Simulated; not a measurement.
**BH2N···H2O: density, localisation and related maps**

The calculation's input:

```
crystal:
  periodic: [false, false, false]
  atoms:
    - { symbol: B, position_ang: [0.0371, 0.6176, 0.3561] }
    - { symbol: O, position_ang: [-0.139, -1.0825, 0.7183] }
    - { symbol: "N", position_ang: [-0.2109, 0.4391, -0.9382] }
    - { symbol: H, position_ang: [-0.3255, -0.8328, -0.5244] }
    - { symbol: H, position_ang: [0.2797, 1.3404, 1.2232] }
    - { symbol: H, position_ang: [0.7063, -1.4884, 0.9188] }
    - { symbol: H, position_ang: [-0.3478, 1.0065, -1.7538] }
magnetization:
  spin_polarized: true
basis:
  gaussian: { orbitals: def2-SVP }
hamiltonian:
  xc: pbe0
relax:
  f_tol: 0.15
  max_steps: 25
  restrain:
    - { distance: [3, 1], at: 0.97, k: 30.0 }
    - { distance: [0, 1], at: 2.8, k: 30.0 }
    - { distance: [3, 2], at: 2.32, k: 30.0 }
output:
  orbitals: {}
```

Command:

```sh
dft run input.yaml --threads 2 --pin off --max-ram 3072MiB --backend cpu --events-out ev --progress --plain --runs-dir out
```

The fields are those of the run's last geometry, not of the input's.

All numbers below come from UKS PBE0/def2-SVP.

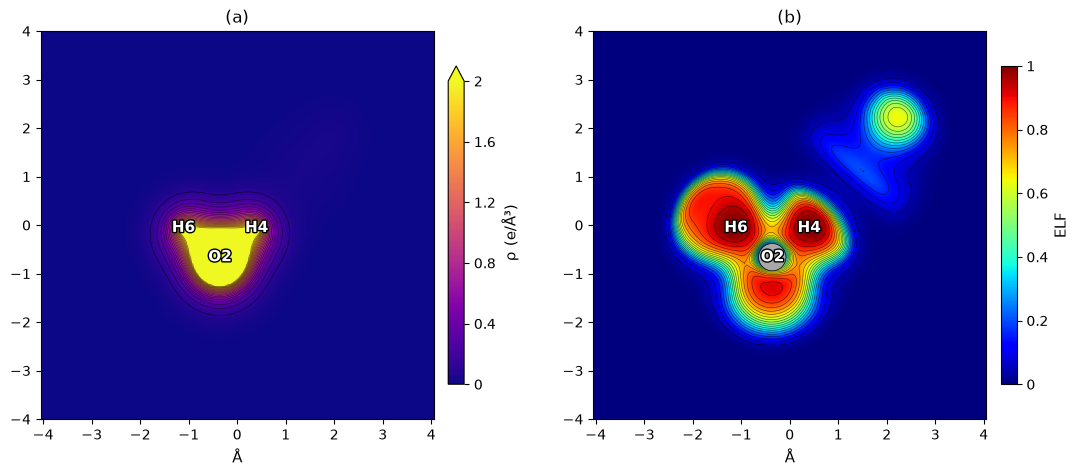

Figure 1. (a) total electron density; (b) electron localisation function on the plane of atoms H4, O2 and H6. Grey discs cover the atomic cores in the ELF map.

Interpret the plot.

Answer. Atoms in the plane: O and H. O–H (0.96 Å): the density is about 3.7 e/Å³ at the midpoint; the ELF climbs to about 1 towards the hydrogen, as it does in any bond to H (a covalent bond by its length). The ELF also peaks beside O2, away from the bonds: lone-pair regions.

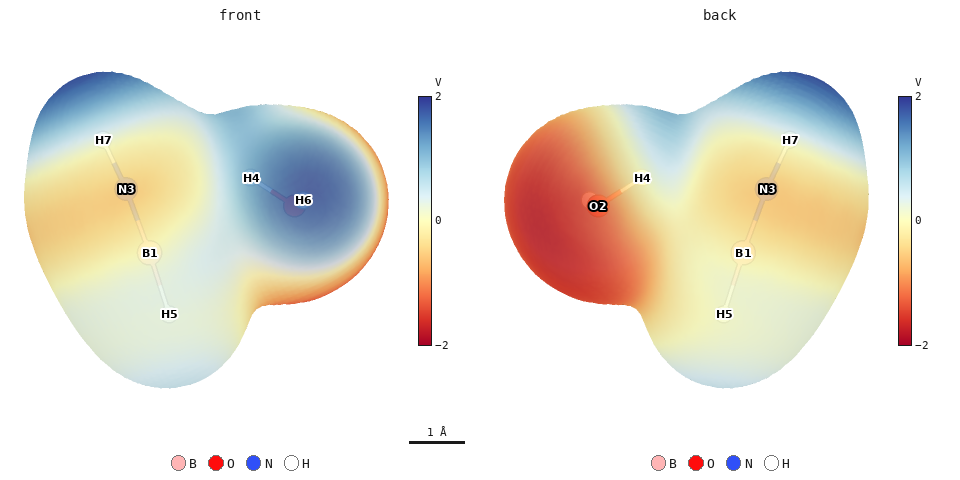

Figure 2. The molecular electrostatic potential painted on the density surface at 0.001 e/bohr³, seen from the front and from behind; the colour scale runs from red (negative) to blue (positive).

Describe the electrostatic potential map.

Answer. The most negative region (about −1.7 V, or −39 kcal/mol for a unit charge) lies over O2, the most positive (about +1.8 V, or +42 kcal/mol for a unit charge) over H7. O2 is a likely acceptor of a hydrogen bond.

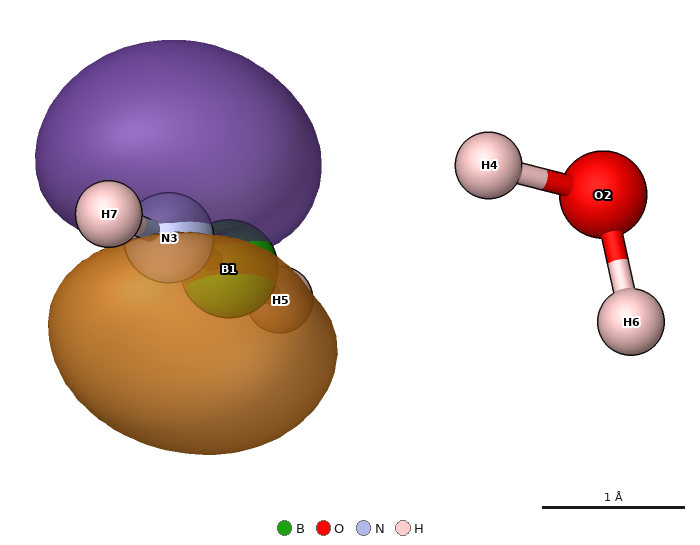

Figure 3. The HOMO−1 at ±0.15 Å⁻³ᐟ² (orange and purple are the two phases), seen from one side.

What is the character of this orbital?

Answer. By Hirshfeld shares it lies mainly on N3 (about 65 %) and B1 (about 30 %); π-bonding across N3–B1. Its energy is −8.61 eV.

The PBE0/def2-SVP relaxation behind this (7 atoms in its input) took 13 s of wall time on 2 threads of Intel Xeon Platinum 8488C (Sapphire Rapids), with a peak memory of 0.17 GiB. The host was shared, so the time is rough. The program was a development build.
